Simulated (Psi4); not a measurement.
## Run report: Si2H4F2, energy and gradient calculation

System: Si2H4F2, SMILES F[SiH2][SiH2]F.
Method: PBE/def2-TZVP, RKS (Psi4 1.11).

The geometry comes from this level: PBE0-D4/def2-TZVP.

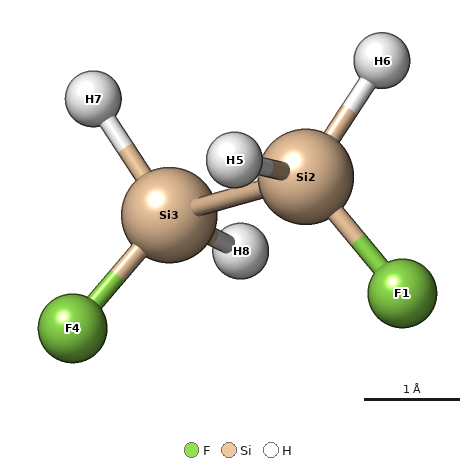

The structure (ball-and-stick view, seen at a tilt; atoms are numbered from 1 in the order of the input).

**Input file (input.inp)**
```
memory 1600 mb

molecule molecule1 {
  F     -1.934800     1.205800    -0.274500
  Si    -0.357800     1.128100     0.012400
  Si     0.358600    -1.109600     0.044100
  F      0.281000    -1.742000    -1.428800
  H      0.340100     1.914200    -1.037000
  H     -0.099800     1.743700     1.341600
  H      1.774800    -1.164000     0.495400
  H     -0.477100    -1.941900     0.946800
  symmetry c1
}

set {
  basis       def2-TZVP
  reference   rks
  scf_type    df
  level_shift 0.5
}

result, w = gradient('pbe', return_wfn=True)
```

Machine: 1 thread of Intel Xeon @ 2.50GHz (Skylake/Cascade Lake), 16 GiB of memory available, shared host.

Run as:
```bash
psi4 -i input.inp -o input.out -n 1
```

**Output**
```
Psi4 1.11 release

gradient() will perform analytic gradient computation.

   => Loading Basis Set <=

    Name: DEF2-TZVP
    Role: ORBITAL
    Keyword: BASIS

         ---------------------------------------------------------
                                   SCF
                              RKS Reference
                        1 Threads,   1525 MiB Core
         ---------------------------------------------------------

  ==> Geometry <==

    Molecular point group: c1
    Full point group: C1

    Geometry (in Angstrom), charge = 0, multiplicity = 1:

       Center              X                  Y                   Z               Mass
    ------------   -----------------  -----------------  -----------------  -----------------
         F           -1.630181243090     1.298807439956     0.021664877010    18.998403162730
         SI          -0.053181243090     1.221107439956     0.308564877010    27.976926534650
         SI           0.663218756910    -1.016592560044     0.340264877010    27.976926534650
         F            0.585618756910    -1.648992560044    -1.132635122990    18.998403162730
         H            0.644718756910     2.007207439956    -0.740835122990     1.007825032230
         H            0.204818756910     1.836707439956     1.637764877010     1.007825032230
         H            2.079418756910    -1.070992560044     0.791564877010     1.007825032230
         H           -0.172481243090    -1.848892560044     1.242964877010     1.007825032230

  Running in c1 symmetry.

  Rotational constants: A =      0.29084  B =      0.07165  C =      0.06496 [cm^-1]
  Rotational constants: A =   8719.22152  B =   2147.97408  C =   1947.59287 [MHz]
  Nuclear repulsion =  221.605031983874795

  Charge       = 0
  Multiplicity = 1
  Electrons    = 50
  Nalpha       = 25
  Nbeta        = 25

  ==> Algorithm <==

  SCF Algorithm Type is DF.
  DIIS enabled.
  MOM disabled.
  Fractional occupation disabled.
  Guess Type is SAD.
  Energy threshold   = 1.00e-08
  Density threshold  = 1.00e-08
  Integral threshold = 1.00e-12

  ==> Primary Basis <==

  Basis Set: DEF2-TZVP
    Blend: DEF2-TZVP
    Number of shells: 64
    Number of basis functions: 160
    Number of Cartesian functions: 180
    Spherical Harmonics?: true
    Max angular momentum: 3

  ==> DFT Potential <==

   => LibXC <=

    Version 7.1.2

   => Composite Functional: PBE <=

    PBE GGA Exchange-Correlation Functional

    Deriv               =              1
    GGA                 =           TRUE
    Meta                =          FALSE

    Exchange Hybrid     =          FALSE
    MP2 Hybrid          =          FALSE

   => Exchange Functionals <=

    1.0000     XC_GGA_X_PBE

   => Correlation Functionals <=

    1.0000     XC_GGA_C_PBE

   => LibXC Density Thresholds  <==

    XC_GGA_C_PBE:  1.00E-12
    XC_GGA_X_PBE:  1.00E-15

   => Molecular Quadrature <=

    Radial Scheme          =       TREUTLER
    Pruning Scheme         =           NONE
    Nuclear Scheme         =       TREUTLER

    Blocking Scheme        =         OCTREE
    BS radius alpha        =              1
    Pruning alpha          =              1
    Radial Points          =             75
    Spherical Points       =            302
    Total Points           =         173314
    Total Blocks           =           1360
    Max Points             =            256
    Max Functions          =            156
    Weights Tolerance      =       1.00E-15

   => Loading Basis Set <=

    Name: (DEF2-TZVP AUX)
    Role: JKFIT
    Keyword: DF_BASIS_SCF

  ==> Integral Setup <==

  DFHelper Memory: AOs need 0.092 GiB; user supplied 0.586 GiB.
  SCF_SUBTYPE=INCORE selected. In-core MEM_DF algorithm will be used.
  Using in-core AOs.

  ==> MemDFJK: Density-Fitted J/K Matrices <==

    J tasked:                   Yes
    K tasked:                    No
    wK tasked:                   No
    Memory [MiB]:               599
    Algorithm:                 Core
    Schwarz Cutoff:           1E-12
    Mask sparsity (%):       7.6875
    Fitting Condition:        1E-10

   => Auxiliary Basis Set <=

  Basis Set: (DEF2-TZVP AUX)
    Blend: DEF2-UNIVERSAL-JKFIT
    Number of shells: 150
    Number of basis functions: 482
    Number of Cartesian functions: 576
    Spherical Harmonics?: true
    Max angular momentum: 4

  Cached 100.0% of DFT collocation blocks in 0.532 [GiB].

  Minimum eigenvalue in the overlap matrix is 2.0041283729E-03.
  Reciprocal condition number of the overlap matrix is 3.9496280082E-04.
    Using symmetric orthogonalization.

  ==> Pre-Iterations <==

  SCF Guess: Superposition of Atomic Densities via on-the-fly atomic UHF (no occupation information).

   -------------------------
    Irrep   Nso     Nmo
   -------------------------
     A        160     160
   -------------------------
    Total     160     160
   -------------------------

  ==> Iterations <==

                           Total Energy        Delta E     RMS |[F,P]|

   @DF-RKS iter SAD:  -780.27874293500406   -7.80279e+02   0.00000e+00
   @DF-RKS iter   1:  -780.64456587490270   -3.65823e-01   4.29501e-03 ADIIS/DIIS
   @DF-RKS iter   2:  -780.44088617620696    2.03680e-01   6.79780e-03 ADIIS/DIIS
   @DF-RKS iter   3:  -780.77255213557646   -3.31666e-01   1.59479e-03 ADIIS/DIIS
   @DF-RKS iter   4:  -780.79514204688451   -2.25899e-02   1.63782e-04 ADIIS/DIIS
   @DF-RKS iter   5:  -780.79548665594291   -3.44609e-04   5.51205e-05 DIIS
   @DF-RKS iter   6:  -780.79554261334351   -5.59574e-05   1.21746e-05 DIIS
   @DF-RKS iter   7:  -780.79554438039520   -1.76705e-06   2.93460e-06 DIIS
   @DF-RKS iter   8:  -780.79554449574971   -1.15355e-07   4.40369e-07 DIIS
   @DF-RKS iter   9:  -780.79554449904333   -3.29362e-09   7.50267e-08 DIIS
   @DF-RKS iter  10:  -780.79554449910324   -5.99130e-11   4.85576e-08 DIIS
   @DF-RKS iter  11:  -780.79554449911984   -1.65983e-11   8.89837e-09 DIIS
  Energy and wave function converged.

  ==> Post-Iterations <==

   Electrons on quadrature grid:
      Ntotal   =   49.9999867449 ; deviation = -1.326e-05

    Orbital Energies [Eh]
    ---------------------

    Doubly Occupied:

       1A    -65.439500     2A    -65.439491     3A    -24.254585
       4A    -24.254574     5A     -5.084787     6A     -5.084728
       7A     -3.497024     8A     -3.496945     9A     -3.493871
      10A     -3.493477    11A     -3.493374    12A     -3.493313
      13A     -1.091038    14A     -1.090408    15A     -0.529594
      16A     -0.488390    17A     -0.413613    18A     -0.404592
      19A     -0.399477    20A     -0.394620    21A     -0.392540
      22A     -0.371463    23A     -0.312299    24A     -0.308740
      25A     -0.263806

    Virtual:

      26A     -0.068599    27A     -0.053226    28A      0.000857
      29A      0.020894    30A      0.031664    31A      0.045056
      32A      0.060892    33A      0.106299    34A      0.128733
      35A      0.131976    36A      0.135167    37A      0.153613
      38A      0.183982    39A      0.189019    40A      0.214138
      41A      0.227480    42A      0.269107    43A      0.279206
      44A      0.290081    45A      0.297451    46A      0.326340
      47A      0.333546    48A      0.378708    49A      0.422800
      50A      0.426291    51A      0.439850    52A      0.465138
      53A      0.510945    54A      0.560823    55A      0.591574
      56A      0.614737    57A      0.625889    58A      0.654808
      59A      0.658216    60A      0.685701    61A      0.807005
      62A      0.816397    63A      0.837289    64A      0.865884
      65A      0.893902    66A      0.898807    67A      0.906451
      68A      0.918255    69A      0.922974    70A      0.936727
      71A      0.937993    72A      0.975179    73A      0.981354
      74A      1.000795    75A      1.033209    76A      1.046054
      77A      1.069667    78A      1.084886    79A      1.126270
      80A      1.136546    81A      1.142303    82A      1.155793
      83A      1.230134    84A      1.278957    85A      1.298343
      86A      1.341198    87A      1.440926    88A      1.450850
      89A      1.501588    90A      1.514939    91A      1.552474
      92A      1.749552    93A      1.771255    94A      1.793616
      95A      1.824921    96A      1.834807    97A      1.839705
      98A      1.866267    99A      1.923373   100A      1.935362
     101A      2.040032   102A      2.046379   103A      2.062989
     104A      2.077012   105A      2.177929   106A      2.194050
     107A      2.240317   108A      2.250963   109A      2.364255
     110A      2.384555   111A      2.456795   112A      2.457794
     113A      2.496256   114A      2.515432   115A      2.571295
     116A      2.614487   117A      2.717923   118A      2.789194
     119A      3.158036   120A      3.181169   121A      3.223810
     122A      3.240884   123A      3.555894   124A      3.568363
     125A      3.884147   126A      3.918716   127A      5.976990
     128A      5.984753   129A      6.026229   130A      6.106366
     131A      6.131225   132A      6.164279   133A      6.720626
     134A      6.720997   135A      6.723444   136A      6.724397
     137A      6.729894   138A      6.735533   139A      6.736307
     140A      6.740614   141A      6.771256   142A      6.775115
     143A      6.786197   144A      6.791511   145A      6.987640
     146A      6.993289   147A      8.141691   148A      8.143853
     149A      8.151995   150A      8.153302   151A      8.385293
     152A      8.387710   153A      8.414012   154A      8.419017
     155A      8.559363   156A      8.574853   157A     10.673784
     158A     10.815560   159A     56.399555   160A     56.428027

    Final Occupation by Irrep:
              A
    DOCC [    25 ]
    NA   [    25 ]
    NB   [    25 ]

  @DF-RKS Final Energy:  -780.79554449911984

   => Energetics <=

    Nuclear Repulsion Energy =            221.6050319838747953
    One-Electron Energy =               -1525.4988318851483200
    Two-Electron Energy =                 586.9340476227968111
    DFT Exchange-Correlation Energy =     -63.8357922206431425
    Empirical Dispersion Energy =           0.0000000000000000
    VV10 Nonlocal Energy =                  0.0000000000000000
    Total Energy =                       -780.7955444991198419

Computation Completed

Properties will be evaluated at   0.000000,   0.000000,   0.000000 [a0]

Properties computed using the SCF density matrix

 Multipole Moments:

 ------------------------------------------------------------------------------------
     Multipole            Electronic (a.u.)      Nuclear  (a.u.)        Total (a.u.)
 ------------------------------------------------------------------------------------

 L = 1.  Multiply by 2.5417464519 to convert [e a0] to [Debye]
 Dipole X            :         -3.1552407            3.5828033            0.4275626
 Dipole Y            :         -1.0576505            1.2010570            0.1434065
 Dipole Z            :         -3.3554311            3.8103377            0.4549065
 Magnitude           :                                                    0.6405585

 ------------------------------------------------------------------------------------

	total time  =         11 seconds =       0.18 minutes

         ------------------------------------------------------------
                                   SCF GRAD
         ------------------------------------------------------------

  ==> Geometry <==

    Molecular point group: c1
    Full point group: C1

    Geometry (in Angstrom), charge = 0, multiplicity = 1:

       Center              X                  Y                   Z               Mass
    ------------   -----------------  -----------------  -----------------  -----------------
         F           -1.630181243090     1.298807439956     0.021664877010    18.998403162730
         SI          -0.053181243090     1.221107439956     0.308564877010    27.976926534650
         SI           0.663218756910    -1.016592560044     0.340264877010    27.976926534650
         F            0.585618756910    -1.648992560044    -1.132635122990    18.998403162730
         H            0.644718756910     2.007207439956    -0.740835122990     1.007825032230
         H            0.204818756910     1.836707439956     1.637764877010     1.007825032230
         H            2.079418756910    -1.070992560044     0.791564877010     1.007825032230
         H           -0.172481243090    -1.848892560044     1.242964877010     1.007825032230

  Nuclear repulsion =  221.605031983874795

  ==> Basis Set <==

  Basis Set: DEF2-TZVP
    Blend: DEF2-TZVP
    Number of shells: 64
    Number of basis functions: 160
    Number of Cartesian functions: 180
    Spherical Harmonics?: true
    Max angular momentum: 3

  ==> DFJKGrad: Density-Fitted SCF Gradients <==

    Gradient:                    1
    J tasked:                  Yes
    K tasked:                   No
    wK tasked:                  No
    Integrals threads:           1
    Memory [MiB]:             1144
    Schwarz Cutoff:          1E-12
    Fitting Condition:       1E-10

   => Auxiliary Basis Set <=

  Basis Set: (DEF2-TZVP AUX)
    Blend: DEF2-UNIVERSAL-JKFIT
    Number of shells: 150
    Number of basis functions: 482
    Number of Cartesian functions: 576
    Spherical Harmonics?: true
    Max angular momentum: 4

  ==> DFT Potential <==

   => LibXC <=

    Version 7.1.2

   => Composite Functional: PBE <=

    PBE GGA Exchange-Correlation Functional

    Deriv               =              1
    GGA                 =           TRUE
    Meta                =          FALSE

    Exchange Hybrid     =          FALSE
    MP2 Hybrid          =          FALSE

   => Exchange Functionals <=

    1.0000     XC_GGA_X_PBE

   => Correlation Functionals <=

    1.0000     XC_GGA_C_PBE

   => LibXC Density Thresholds  <==

    XC_GGA_C_PBE:  1.00E-12
    XC_GGA_X_PBE:  1.00E-15

   => Molecular Quadrature <=

    Radial Scheme          =       TREUTLER
    Pruning Scheme         =           NONE
    Nuclear Scheme         =       TREUTLER

    Blocking Scheme        =         OCTREE
    BS radius alpha        =              1
    Pruning alpha          =              1
    Radial Points          =             75
    Spherical Points       =            302
    Total Points           =         173314
    Total Blocks           =           1360
    Max Points             =            256
    Max Functions          =            156
    Weights Tolerance      =       1.00E-15

  -Total Gradient:
     Atom            X                  Y                   Z
    ------   -----------------  -----------------  -----------------
       1        0.012077585350    -0.000809967605     0.001954465457
       2       -0.008643843057     0.002099634023    -0.001680396163
       3       -0.000044628010    -0.005012239800    -0.007502071355
       4        0.000302768425     0.004949748361     0.011192630592
       5       -0.001809185076    -0.001971498215     0.002419765062
       6       -0.000839114579    -0.001599244159    -0.003158910805
       7       -0.003386359714     0.000182359032    -0.001334662816
       8        0.001919710170     0.002019244337    -0.002340866865

	total time  =          4 seconds =       0.07 minutes

    Psi4 run time: 0:00:14.63
```

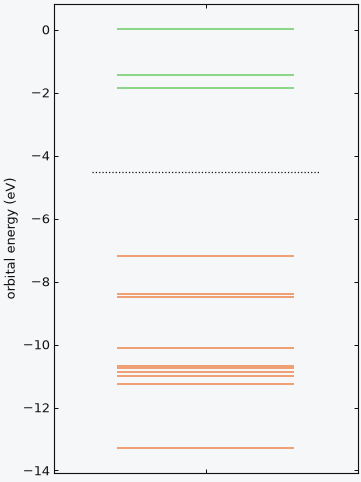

Orbital energies near the frontier; the dotted line parts filled from empty levels, and levels within 0.02 eV of each other stand side by side. Highest filled −7.18 eV, lowest empty −1.87 eV, 5.31 eV apart.

**Summary**

```tsv
quantity	value
outcome	converged
total energy	−780.795544 hartree
basis functions	160
largest force	0.631 eV/Å
HOMO	−7.18 eV
LUMO	−1.87 eV
dipole moment	1.63 D
wall time	16 s
peak memory	0.85 GiB
```
